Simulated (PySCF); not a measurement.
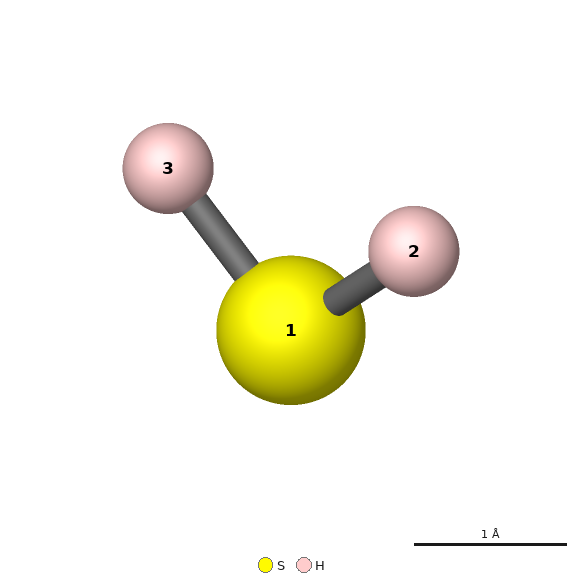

The view is orthographic, and the bar gives the scale. The geometry was computed by an optimisation with PBE0-D4/def2-TZVP. No frequency run is at hand to confirm it as a minimum.

Reconstruct the coordinates (Å) as seen: x to the right, y up, z towards the viewer, origin at the mean of the atomic positions.

```xyz
3
H2S
S    0.00  -0.53  -0.32
H    0.81  -0.01   0.61
H   -0.81   0.54  -0.29
```

A run of the PBE0-D4/def2-TZVP relaxation behind this (3 atoms in its input) needed 2.4 s of wall time on 4 threads of Arm Neoverse V1. The host was shared with other jobs.
